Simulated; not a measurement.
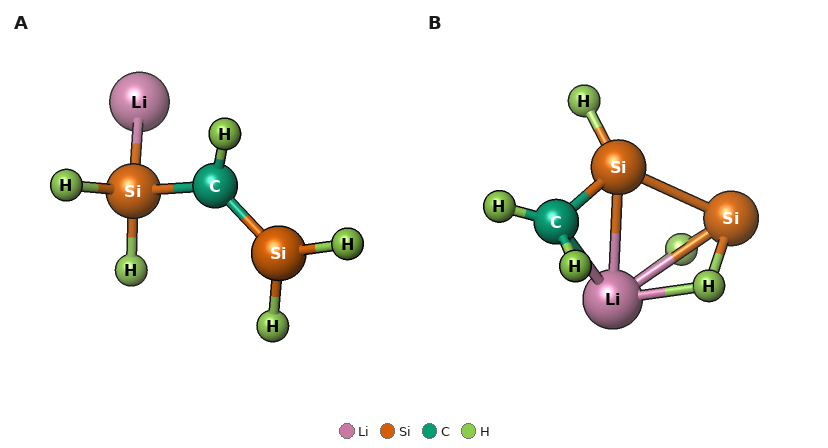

2 stationary structures of one formula. Geometries: PBE0-D4/def2-TZVP. Electronic energies: PBE0-D4/def2-TZVP, without zero-point energy. No frequency run is at hand to confirm each as a minimum. Each is one conformer, not always the lowest.

Which is lowest in energy, and by how much?

B is lowest; A lies 0.792 eV above it.

Time and hardware: of two timed runs behind this (inputs of 9 atoms), the shorter took 33 s of wall time and the longer 79 s, on 2 threads of Arm Neoverse V2. The hosts were shared with other jobs. The program was a development build.
